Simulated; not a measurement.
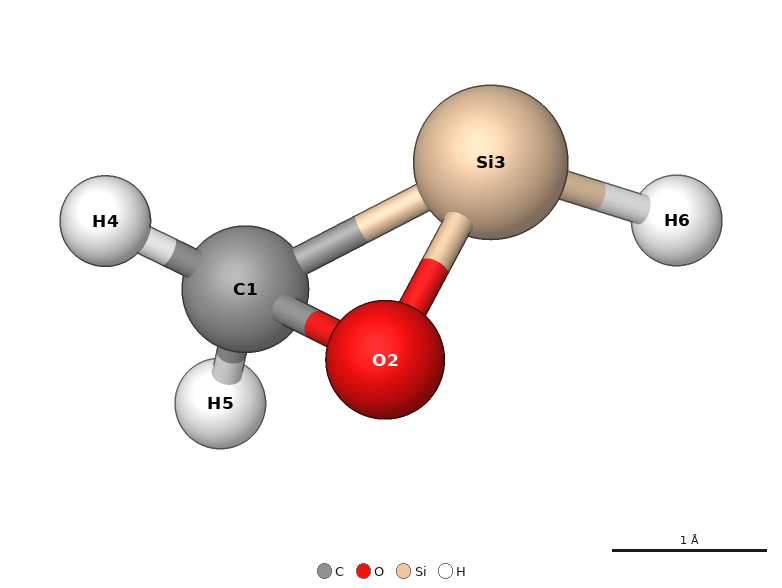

State: neutral, doublet. The geometry was computed by an optimisation with PBE0-D4/def2-TZVP. No frequency run is at hand to confirm it as a minimum.

What are the angles O2–C1–Si3, O2–C1–H4, O2–C1–H5, Si3–C1–H4, Si3–C1–H5, H4–C1–H5, C1–O2–Si3, C1–Si3–O2, C1–Si3–H6, O2–Si3–H6?

| angle | degrees |
| --- | --- |
| O2–C1–Si3 | 59.7 |
| O2–C1–H4 | 113.4 |
| O2–C1–H5 | 112.9 |
| Si3–C1–H4 | 120.3 |
| Si3–C1–H5 | 122.9 |
| H4–C1–H5 | 114.0 |
| C1–O2–Si3 | 70.8 |
| C1–Si3–O2 | 49.6 |
| C1–Si3–H6 | 121.5 |
| O2–Si3–H6 | 113.2 |

Time and hardware: a run of the PBE0-D4/def2-TZVP relaxation behind this needed 17 s of wall time on 2 threads of Arm Neoverse V1. Shared host; development build.
